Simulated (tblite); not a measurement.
**Geometry relaxation of C₄H₆ClSi (part 1 of 4)**

- system: C₄H₆ClSi, multiplicity 2
- method: GFN2-xTB geometry optimisation, gas phase (tblite 0.8.0)

It belongs to a series of runs on one base structure; here: H removed from sp2 C.

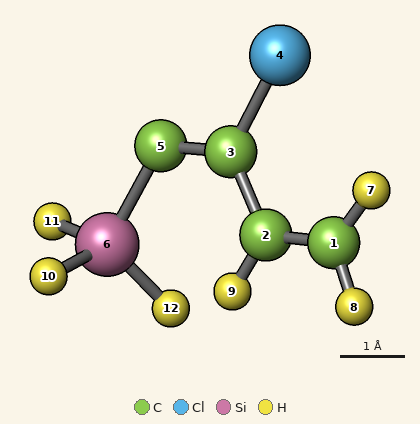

Figure 1. The structure as given in the input (ball-and-stick view, seen at a tilt; atoms are numbered from 1 in the order of the input). Bond lengths as drawn: C–C 1.30 to 1.48 Å, C–Cl 1.76 Å, C–H 1.08 to 1.09 Å, C–Si 1.84 Å and H–Si 1.46 to 1.49 Å.

**Results in brief**

```tsv
quantity	value
outcome	converged
total energy	−483.4754 eV
hardware	1 CPU thread, shared host
peak memory	0.18 GiB
```

**Input file**
```
{"job": {"kind": "relax", "xc": "GFN2-xTB", "basis": "xTB"}, "charge": 0, "multiplicity": 2}
C     -2.039300    -0.141700    -0.845900
C     -0.849900    -0.003900    -0.335700
C     -0.224900    -1.002800     0.560700
Cl    -1.077900    -2.480200     1.004100
C      0.994700    -0.832200     1.074600
Si     1.930300     0.688400     0.638600
H     -2.699300    -0.980100    -0.676400
H     -2.416700     0.651500    -1.487000
H     -0.271800     0.876800    -0.564400
H      1.547600     1.822500     1.502400
H      3.363900     0.406000     0.940700
H      1.744500     0.994900    -0.778800
```

The first line tells a small driver script what to run in tblite; the rest is the geometry in Å.

Run as:
```bash
OMP_NUM_THREADS=1 python <driver script> task.json out
```

**Log**
```
step      E/eV     max force
  0    -482.86735    1.878
  1    -482.94642    1.551
  2    -483.00080    0.723
  3    -483.04146    0.728
  4    -483.08076    0.854
  5    -483.11529    0.619
  6    -483.13263    0.356
  7    -483.14644    0.350
  8    -483.16147    0.327
  9    -483.17466    0.337
 10    -483.18778    0.365
 11    -483.20353    0.387
 12    -483.22097    0.445
 13    -483.23831    0.419
 14    -483.25169    0.309
 15    -483.26100    0.277
 16    -483.27191    0.343
 17    -483.28665    0.428
 18    -483.30054    0.398
 19    -483.31421    0.296
 20    -483.32587    0.341
 21    -483.33521    0.309
 22    -483.34872    0.373
 23    -483.36068    0.328
 24    -483.36920    0.194
 25    -483.37483    0.194
 26    -483.37961    0.233
 27    -483.38419    0.216
 28    -483.38859    0.254
 29    -483.39338    0.219
 30    -483.39832    0.192
 31    -483.40178    0.187
 32    -483.40574    0.201
 33    -483.41014    0.181
 34    -483.41375    0.171
 35    -483.41702    0.152
 36    -483.41704    0.249
 37    -483.42295    0.170
 38    -483.42602    0.194
 39    -483.43429    0.289
 40    -483.43859    0.274
 41    -483.44907    0.221
 42    -483.45578    0.183
 43    -483.44012    0.387
 44    -483.46105    0.138
 45    -483.46266    0.126
 46    -483.46498    0.131
 47    -483.46677    0.086
 48    -483.46801    0.076
 49    -483.47043    0.092
 50    -483.47150    0.095
 51    -483.47269    0.082
 52    -483.47351    0.069
 53    -483.47395    0.069
 54    -483.47422    0.045
 55    -483.47446    0.044
 56    -483.47467    0.037
 57    -483.47485    0.031
 58    -483.47499    0.026
 59    -483.47508    0.022
 60    -483.47515    0.022
 61    -483.47522    0.019
 62    -483.47526    0.014
 63    -483.47529    0.015
 64    -483.47530    0.013
 65    -483.47532    0.012
 66    -483.47534    0.011
 67    -483.47536    0.009
```

**Trajectory as extended XYZ (Å, eV, eV/Å), 66 of the 68 frames kept, from step=0 to step=67**
```
12
Properties=species:S:1:pos:R:3:forces:R:3 step=0 energy=-482.86735
C    -2.0393   -0.1417   -0.8459   -1.6110   0.1980  -0.8580
C    -0.8499   -0.0039   -0.3357    0.8140  -0.8110   0.9230
C    -0.2249   -1.0028    0.5607    1.0280  -0.0670   0.5760
Cl   -1.0779   -2.4802    1.0041   -0.1540   0.4220  -0.3460
C     0.9947   -0.8322    1.0746   -1.5040   0.2680  -0.8590
Si    1.9303    0.6884    0.6386    1.6900   0.3330   0.7490
H    -2.6993   -0.9801   -0.6764    0.1620   0.0590   0.0410
H    -2.4167    0.6515   -1.4870   -0.0940  -0.2910   0.0920
H    -0.2718    0.8768   -0.5644   -0.0580  -0.1740   0.1660
H     1.5476    1.8225    1.5024   -0.0970  -0.1340  -0.1900
H     3.3639    0.4060    0.9407   -0.4440   0.0890  -0.2130
H     1.7445    0.9949   -0.7788    0.2670   0.1080  -0.0820
12
Properties=species:S:1:pos:R:3:forces:R:3 step=1 energy=-482.94642
C    -2.0623   -0.1389   -0.8581    1.0770   0.0600   0.5410
C    -0.8382   -0.0155   -0.3226   -1.4060  -0.5710  -0.3200
C    -0.2102   -1.0038    0.5689   -0.9990  -0.2750  -0.3210
Cl   -1.0801   -2.4741    0.9992   -0.2140   0.2420  -0.2690
C     0.9732   -0.8283    1.0623    0.9410   0.8300   0.0350
Si    1.9544    0.6932    0.6493    0.8330   0.0500   0.3980
H    -2.6970   -0.9792   -0.6758   -0.1330  -0.1800   0.0370
H    -2.4180    0.6474   -1.4856   -0.2780   0.1350  -0.2380
H    -0.2726    0.8743   -0.5621   -0.0740  -0.2830   0.2170
H     1.5462    1.8206    1.4997   -0.0820  -0.0650  -0.1160
H     3.3575    0.4073    0.9376    0.0150  -0.0160  -0.0920
H     1.7483    0.9965   -0.7800    0.3200   0.0730   0.1300
12
Properties=species:S:1:pos:R:3:forces:R:3 step=2 energy=-483.00080
C    -2.0575   -0.1372   -0.8559    0.0160  -0.1480   0.1320
C    -0.8506   -0.0259   -0.3219   -0.3150  -0.0320  -0.0970
C    -0.2169   -1.0073    0.5679   -0.3430  -0.1370  -0.0690
Cl   -1.0833   -2.4694    0.9944   -0.2200   0.1430  -0.2130
C     0.9770   -0.8175    1.0587    0.3270   0.6250  -0.1600
Si    1.9719    0.6953    0.6574    0.3260   0.1100   0.1100
H    -2.6977   -0.9810   -0.6752   -0.0630  -0.0500  -0.0030
H    -2.4217    0.6476   -1.4879   -0.1990   0.0410  -0.1420
H    -0.2737    0.8702   -0.5588   -0.2050  -0.5080   0.2750
H     1.5448    1.8192    1.4975   -0.0610  -0.0140  -0.0670
H     3.3556    0.4075    0.9355    0.3920  -0.0840  -0.0030
H     1.7532    0.9978   -0.7789    0.3450   0.0550   0.2370
12
Properties=species:S:1:pos:R:3:forces:R:3 step=3 energy=-483.04146
C    -2.0607   -0.1393   -0.8549   -0.4010  -0.0630  -0.1340
C    -0.8608   -0.0343   -0.3206    0.0680   0.0520   0.0400
C    -0.2244   -1.0124    0.5679    0.3080   0.1160   0.1150
Cl   -1.0905   -2.4623    0.9860   -0.2050   0.0210  -0.1340
C     0.9811   -0.7968    1.0501   -0.3300   0.2530  -0.2800
Si    1.9938    0.7001    0.6664   -0.1000   0.1980  -0.1490
H    -2.6990   -0.9828   -0.6748   -0.1290  -0.0890  -0.0100
H    -2.4284    0.6476   -1.4920   -0.1190  -0.0930  -0.0200
H    -0.2793    0.8556   -0.5501   -0.1270  -0.3730   0.2220
H     1.5424    1.8178    1.4942   -0.0320   0.0610  -0.0010
H     3.3625    0.4059    0.9338    0.7090  -0.1420   0.0810
H     1.7646    1.0001   -0.7731    0.3580   0.0590   0.2690
12
Properties=species:S:1:pos:R:3:forces:R:3 step=4 energy=-483.08076
C    -2.0679   -0.1410   -0.8553   -0.7880  -0.1360  -0.3000
C    -0.8753   -0.0456   -0.3188    0.4320   0.1400   0.1650
C    -0.2271   -1.0153    0.5696    0.3300   0.2560   0.0470
Cl   -1.1023   -2.4540    0.9741   -0.1540  -0.1050  -0.0320
C     0.9792   -0.7697    1.0357   -0.4040  -0.0370  -0.1550
Si    2.0172    0.7093    0.6741   -0.2490   0.1620  -0.2530
H    -2.7036   -0.9875   -0.6744   -0.1630  -0.0610  -0.0400
H    -2.4381    0.6456   -1.4969   -0.0600  -0.1650   0.0600
H    -0.2867    0.8345   -0.5370   -0.0230  -0.1440   0.1260
H     1.5391    1.8174    1.4906    0.0010   0.1440   0.0750
H     3.3828    0.4016    0.9332    0.7270  -0.1440   0.1160
H     1.7840    1.0040   -0.7620    0.3500   0.0910   0.1910
12
Properties=species:S:1:pos:R:3:forces:R:3 step=5 energy=-483.11529
C    -2.0849   -0.1455   -0.8587   -0.3770  -0.1180  -0.1240
C    -0.8884   -0.0573   -0.3154    0.0520   0.1460  -0.0300
C    -0.2312   -1.0146    0.5692    0.4020   0.2690   0.0750
Cl   -1.1178   -2.4470    0.9608   -0.0510  -0.1720   0.0610
C     0.9767   -0.7400    1.0202   -0.5220  -0.3280  -0.0540
Si    2.0405    0.7212    0.6791   -0.0750   0.0470  -0.1520
H    -2.7122   -0.9940   -0.6747   -0.2590  -0.1120  -0.0570
H    -2.4503    0.6412   -1.5016   -0.0560  -0.1640   0.0710
H    -0.2942    0.8108   -0.5210    0.0960   0.1710  -0.0120
H     1.5356    1.8198    1.4881    0.0500   0.1880   0.1220
H     3.4158    0.3947    0.9343    0.4200  -0.0710   0.0960
H     1.8115    1.0101   -0.7474    0.3200   0.1420   0.0040
12
Properties=species:S:1:pos:R:3:forces:R:3 step=6 energy=-483.13263
C    -2.0955   -0.1500   -0.8601   -0.2990  -0.1320  -0.0830
C    -0.8991   -0.0615   -0.3161    0.0860   0.1630  -0.0240
C    -0.2294   -1.0105    0.5694   -0.1410   0.0950  -0.1000
Cl   -1.1268   -2.4460    0.9546    0.0320  -0.1370   0.0860
C     0.9694   -0.7289    1.0119    0.0170  -0.1880   0.1260
Si    2.0532    0.7277    0.6802    0.0270  -0.1130   0.0320
H    -2.7216   -0.9998   -0.6758   -0.2530  -0.0950  -0.0640
H    -2.4583    0.6367   -1.5036   -0.0700  -0.1550   0.0640
H    -0.2965    0.8014   -0.5127    0.0680   0.2610  -0.0840
H     1.5346    1.8242    1.4888    0.0980   0.1430   0.0990
H     3.4393    0.3901    0.9363    0.1420  -0.0090   0.0670
H     1.8318    1.0160   -0.7400    0.2910   0.1670  -0.1180
12
Properties=species:S:1:pos:R:3:forces:R:3 step=7 energy=-483.14644
C    -2.1077   -0.1557   -0.8623    0.1100  -0.1000   0.1030
C    -0.9053   -0.0607   -0.3175   -0.2020   0.0900  -0.1260
C    -0.2320   -1.0061    0.5671   -0.2130  -0.0080  -0.0810
Cl   -1.1323   -2.4481    0.9521    0.1000  -0.0530   0.0740
C     0.9663   -0.7244    1.0091    0.0930  -0.1270   0.1190
Si    2.0615    0.7298    0.6813    0.1300  -0.1590   0.1660
H    -2.7331   -1.0058   -0.6779   -0.2240  -0.0890  -0.0560
H    -2.4651    0.6307   -1.5038   -0.1250  -0.0900   0.0000
H    -0.2970    0.7998   -0.5087    0.0040   0.2770  -0.1290
H     1.5359    1.8300    1.4912    0.1490   0.0550   0.0450
H     3.4587    0.3867    0.9391   -0.0900   0.0410   0.0410
H     1.8514    1.0232   -0.7370    0.2670   0.1650  -0.1540
12
Properties=species:S:1:pos:R:3:forces:R:3 step=8 energy=-483.16147
C    -2.1197   -0.1642   -0.8629    0.2570  -0.0380   0.1460
C    -0.9140   -0.0566   -0.3216   -0.2120   0.0060  -0.0850
C    -0.2360   -1.0007    0.5641   -0.3030  -0.0870  -0.0870
Cl   -1.1356   -2.4519    0.9516    0.1510   0.0520   0.0440
C     0.9616   -0.7244    1.0081    0.2120   0.0170   0.0820
Si    2.0708    0.7286    0.6850    0.1440  -0.1730   0.2090
H    -2.7501   -1.0137   -0.6813   -0.1180  -0.0370  -0.0380
H    -2.4749    0.6222   -1.5037   -0.1670  -0.0590  -0.0390
H    -0.2975    0.8044   -0.5076   -0.1360   0.1820  -0.1500
H     1.5409    1.8374    1.4949    0.2000  -0.0620  -0.0240
H     3.4778    0.3838    0.9433   -0.2700   0.0700   0.0270
H     1.8778    1.0344   -0.7371    0.2440   0.1290  -0.0830
12
Properties=species:S:1:pos:R:3:forces:R:3 step=9 energy=-483.17466
C    -2.1302   -0.1729   -0.8628    0.2650   0.0150   0.1280
C    -0.9227   -0.0520   -0.3255   -0.1730  -0.0560  -0.0330
C    -0.2426   -0.9962    0.5606   -0.1530  -0.0800  -0.0240
Cl   -1.1359   -2.4547    0.9520    0.1670   0.1170   0.0180
C     0.9580   -0.7248    1.0076    0.1260   0.0930  -0.0170
Si    2.0813    0.7248    0.6913    0.0730  -0.1280   0.1300
H    -2.7681   -1.0217   -0.6854    0.0140   0.0290  -0.0150
H    -2.4872    0.6123   -1.5039   -0.1830  -0.0420  -0.0570
H    -0.3011    0.8117   -0.5093   -0.2590   0.0640  -0.1490
H     1.5497    1.8432    1.4981    0.2330  -0.1510  -0.0670
H     3.4922    0.3822    0.9482   -0.3290   0.0640   0.0370
H     1.9080    1.0475   -0.7380    0.2200   0.0750   0.0500
12
Properties=species:S:1:pos:R:3:forces:R:3 step=10 energy=-483.18778
C    -2.1393   -0.1814   -0.8619    0.1080   0.0580   0.0320
C    -0.9324   -0.0485   -0.3288   -0.0480  -0.0780   0.0360
C    -0.2495   -0.9925    0.5574    0.0270  -0.0260   0.0260
Cl   -1.1333   -2.4553    0.9525    0.1490   0.1300   0.0070
C     0.9542   -0.7238    1.0056    0.0330   0.1370  -0.0990
Si    2.0929    0.7193    0.6993   -0.0560  -0.0540  -0.0130
H    -2.7856   -1.0288   -0.6898    0.1400   0.0790   0.0150
H    -2.5030    0.6009   -1.5048   -0.1620  -0.0460  -0.0450
H    -0.3100    0.8196   -0.5137   -0.3370  -0.0440  -0.1330
H     1.5629    1.8463    1.5000    0.2390  -0.1970  -0.0750
H     3.5014    0.3814    0.9540   -0.2780   0.0250   0.0700
H     1.9430    1.0620   -0.7372    0.1860   0.0150   0.1790
12
Properties=species:S:1:pos:R:3:forces:R:3 step=11 energy=-483.20353
C    -2.1497   -0.1904   -0.8610   -0.1200   0.0790  -0.0870
C    -0.9446   -0.0463   -0.3316    0.0770  -0.0650   0.0840
C    -0.2571   -0.9883    0.5541    0.2270   0.0650   0.0630
Cl   -1.1277   -2.4533    0.9532    0.1030   0.0910   0.0120
C     0.9502   -0.7191    1.0009   -0.0780   0.1330  -0.1620
Si    2.1063    0.7120    0.7086   -0.2000   0.0470  -0.1910
H    -2.8036   -1.0358   -0.6946    0.2430   0.0910   0.0550
H    -2.5252    0.5861   -1.5067   -0.1100  -0.0410  -0.0210
H    -0.3276    0.8280   -0.5213   -0.3530  -0.1200  -0.1040
H     1.5835    1.8461    1.5009    0.2130  -0.1910  -0.0410
H     3.5073    0.3808    0.9625   -0.1340  -0.0450   0.1230
H     1.9891    1.0797   -0.7322    0.1320  -0.0450   0.2690
12
Properties=species:S:1:pos:R:3:forces:R:3 step=12 energy=-483.22097
C    -2.1622   -0.1990   -0.8608   -0.3130   0.0780  -0.1800
C    -0.9593   -0.0461   -0.3336    0.1510  -0.0250   0.0880
C    -0.2634   -0.9829    0.5509    0.3360   0.1500   0.0570
Cl   -1.1196   -2.4489    0.9537    0.0470   0.0170   0.0330
C     0.9462   -0.7098    0.9925   -0.1480   0.0850  -0.1770
Si    2.1195    0.7047    0.7162   -0.2660   0.1340  -0.3300
H    -2.8193   -1.0424   -0.6988    0.2790   0.0380   0.1010
H    -2.5529    0.5689   -1.5097   -0.0400  -0.0160   0.0010
H    -0.3543    0.8347   -0.5316   -0.2910  -0.1290  -0.0720
H     1.6109    1.8420    1.5011    0.1490  -0.1190   0.0340
H     3.5113    0.3791    0.9744    0.0370  -0.1280   0.1790
H     2.0442    1.0990   -0.7215    0.0590  -0.0850   0.2650
12
Properties=species:S:1:pos:R:3:forces:R:3 step=13 energy=-483.23831
C    -2.1777   -0.2064   -0.8623   -0.3580   0.0520  -0.1870
C    -0.9760   -0.0476   -0.3354    0.1220   0.0200   0.0390
C    -0.2671   -0.9754    0.5474    0.2860   0.1760   0.0050
Cl   -1.1108   -2.4435    0.9543    0.0100  -0.0510   0.0600
C     0.9425   -0.6961    0.9809   -0.1420   0.0200  -0.1470
Si    2.1308    0.6997    0.7193   -0.1730   0.1620  -0.3460
H    -2.8309   -1.0495   -0.7010    0.2340  -0.0670   0.1380
H    -2.5831    0.5514   -1.5135    0.0200   0.0320   0.0080
H    -0.3877    0.8389   -0.5432   -0.1690  -0.0620  -0.0520
H     1.6418    1.8356    1.5018    0.0630  -0.0030   0.1280
H     3.5161    0.3747    0.9901    0.1240  -0.1910   0.2150
H     2.1034    1.1176   -0.7056   -0.0170  -0.0880   0.1400
12
Properties=species:S:1:pos:R:3:forces:R:3 step=14 energy=-483.25169
C    -2.1947   -0.2123   -0.8652   -0.2250   0.0110  -0.1000
C    -0.9922   -0.0493   -0.3376    0.0070   0.0440  -0.0400
C    -0.2684   -0.9664    0.5433    0.0950   0.1210  -0.0660
Cl   -1.1037   -2.4395    0.9553    0.0110  -0.0660   0.0730
C     0.9393   -0.6821    0.9684   -0.0460  -0.0040  -0.0970
Si    2.1401    0.6984    0.7168    0.0130   0.1220  -0.1970
H    -2.8378   -1.0580   -0.7002    0.1470  -0.1640   0.1500
H    -2.6096    0.5374   -1.5175    0.0390   0.0810  -0.0060
H    -0.4193    0.8409   -0.5535   -0.0490   0.0380  -0.0490
H     1.6691    1.8306    1.5050   -0.0010   0.0810   0.1850
H     3.5232    0.3670    1.0076    0.0790  -0.2110   0.2120
H     2.1551    1.1326   -0.6897   -0.0700  -0.0530  -0.0650
12
Properties=species:S:1:pos:R:3:forces:R:3 step=15 energy=-483.26100
C    -2.2113   -0.2174   -0.8683   -0.0380  -0.0240   0.0100
C    -1.0068   -0.0497   -0.3410   -0.1050   0.0510  -0.1050
C    -0.2695   -0.9574    0.5383   -0.0900   0.0400  -0.1150
Cl   -1.0980   -2.4375    0.9573    0.0320  -0.0350   0.0690
C     0.9367   -0.6707    0.9569    0.0640   0.0240  -0.0710
Si    2.1494    0.6991    0.7127    0.1450   0.0740   0.0030
H    -2.8421   -1.0686   -0.6971    0.0790  -0.2020   0.1390
H    -2.6307    0.5276   -1.5209    0.0270   0.1010  -0.0190
H    -0.4450    0.8436   -0.5623    0.0200   0.1040  -0.0500
H     1.6909    1.8286    1.5110   -0.0260   0.0920   0.1830
H     3.5310    0.3571    1.0253   -0.0140  -0.2060   0.1850
H     2.1966    1.1445   -0.6791   -0.0950  -0.0170  -0.2280
12
Properties=species:S:1:pos:R:3:forces:R:3 step=16 energy=-483.27191
C    -2.2333   -0.2248   -0.8721    0.1550  -0.0590   0.1190
C    -1.0263   -0.0486   -0.3471   -0.1840   0.0540  -0.1510
C    -0.2722   -0.9453    0.5301   -0.2340  -0.0370  -0.1460
Cl   -1.0899   -2.4356    0.9612    0.0620   0.0280   0.0490
C     0.9337   -0.6564    0.9411    0.1460   0.0800  -0.0750
Si    2.1636    0.7010    0.7086    0.2330   0.0310   0.1960
H    -2.8469   -1.0855   -0.6911    0.0210  -0.1920   0.1050
H    -2.6571    0.5164   -1.5254    0.0030   0.0800  -0.0120
H    -0.4768    0.8497   -0.5747    0.0670   0.1370  -0.0450
H     1.7182    1.8279    1.5220   -0.0370   0.0630   0.1430
H     3.5406    0.3408    1.0511   -0.1200  -0.1910   0.1410
H     2.2477    1.1597   -0.6707   -0.1120   0.0050  -0.3240
12
Properties=species:S:1:pos:R:3:forces:R:3 step=18 energy=-483.30054
C    -2.2894   -0.2468   -0.8794    0.3160  -0.1300   0.2040
C    -1.0790   -0.0406   -0.3694   -0.0940   0.0780  -0.1190
C    -0.2838   -0.9125    0.5011   -0.2110  -0.0530  -0.1260
Cl   -1.0614   -2.4270    0.9762    0.1010   0.1810  -0.0250
C     0.9280   -0.6141    0.8887    0.1010   0.1910  -0.1620
Si    2.2090    0.7104    0.7043    0.2090  -0.0280   0.3350
H    -2.8505   -1.1396   -0.6669   -0.0670  -0.0040  -0.0390
H    -2.7253    0.4904   -1.5355   -0.0560  -0.1290   0.0970
H    -0.5607    0.8735   -0.6127    0.1150   0.1020  -0.0030
H     1.7902    1.8268    1.5605   -0.0370  -0.0280  -0.0050
H     3.5533    0.2827    1.1312   -0.2520  -0.1380   0.0070
H     2.3708    1.1962   -0.6653   -0.1260  -0.0420  -0.1640
12
Properties=species:S:1:pos:R:3:forces:R:3 step=19 energy=-483.31421
C    -2.3006   -0.2539   -0.8791    0.1890  -0.1130   0.1170
C    -1.0912   -0.0351   -0.3788    0.0580   0.0870  -0.0420
C    -0.2877   -0.9027    0.4884   -0.0270   0.0260  -0.0730
Cl   -1.0480   -2.4201    0.9829    0.0850   0.1940  -0.0500
C     0.9280   -0.5980    0.8658   -0.0020   0.1750  -0.1780
Si    2.2246    0.7167    0.7065    0.0560  -0.0310   0.2190
H    -2.8422   -1.1577   -0.6548   -0.0970   0.0740  -0.0960
H    -2.7410    0.4847   -1.5352   -0.0810  -0.2410   0.1510
H    -0.5819    0.8843   -0.6262    0.1150   0.0630   0.0160
H     1.8078    1.8256    1.5763   -0.0240  -0.0360  -0.0540
H     3.5441    0.2557    1.1599   -0.1680  -0.1260  -0.0210
H     2.3892    1.1996   -0.6728   -0.1040  -0.0730   0.0090
12
Properties=species:S:1:pos:R:3:forces:R:3 step=20 energy=-483.32587
C    -2.3013   -0.2591   -0.8765    0.0240  -0.0600   0.0040
C    -1.0935   -0.0286   -0.3858    0.1730   0.0760   0.0270
C    -0.2893   -0.8964    0.4782    0.1470   0.1100  -0.0220
Cl   -1.0366   -2.4114    0.9875    0.0480   0.1600  -0.0600
C     0.9288   -0.5854    0.8468   -0.0650   0.1210  -0.1440
Si    2.2336    0.7217    0.7117   -0.1160  -0.0030   0.0160
H    -2.8334   -1.1675   -0.6468   -0.1050   0.0910  -0.1080
H    -2.7474    0.4793   -1.5305   -0.1090  -0.2830   0.1570
H    -0.5887    0.8938   -0.6348    0.1000   0.0280   0.0250
H     1.8144    1.8242    1.5871   -0.0110  -0.0130  -0.0650
H     3.5291    0.2333    1.1783   -0.0180  -0.1340  -0.0090
H     2.3855    1.1955   -0.6822   -0.0690  -0.0930   0.1790
```

The GFN2-xTB geometry optimisation behind this (12 atoms in its input) took 0.32 s (wall time) on one thread of Arm Neoverse V2. The machine was shared with other jobs, which can slow a run.
